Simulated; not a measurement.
# Electronic density of states of amorphous Ge₄₀Se₆₀

Amorphous Ge₄₀Se₆₀. The cell has 80 atoms. It was melted and quenched with a machine-learned potential, then relaxed with the functional used here. A PBE calculation by the program (a plane-wave cutoff of 420 eV and the Γ point alone). The curves show what each element contributes.

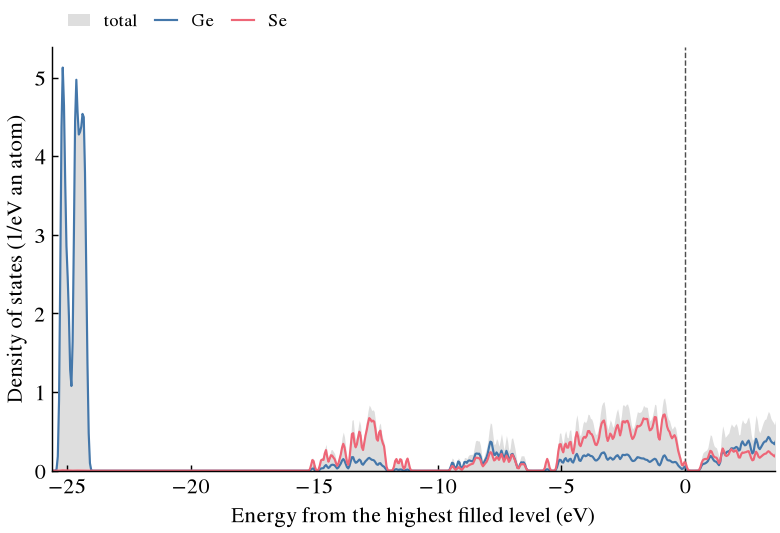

The gap between the highest filled and the lowest empty level is 0.7 eV. Only the Γ point was run; other k-points may narrow this a little. The uppermost 1.5 eV of filled states are mostly Se p (about 80 %), then Ge p (15 %). In the first eV above the gap, Se p has the largest share (about 50 %). Gaps from PBE are as a rule too small. Another cell of the same composition would give somewhat different levels, above all at the edges of the gap, where single levels can stand apart from the rest.

Run time: 25 s on 4 threads of Intel Xeon Platinum 8581C at 2.10GHz (Emerald Rapids), shared host (SCF and DOS, PBE+D3(BJ), Ge2Se3, 80 atoms, k-mesh 1×1×1, cutoff 420 eV).
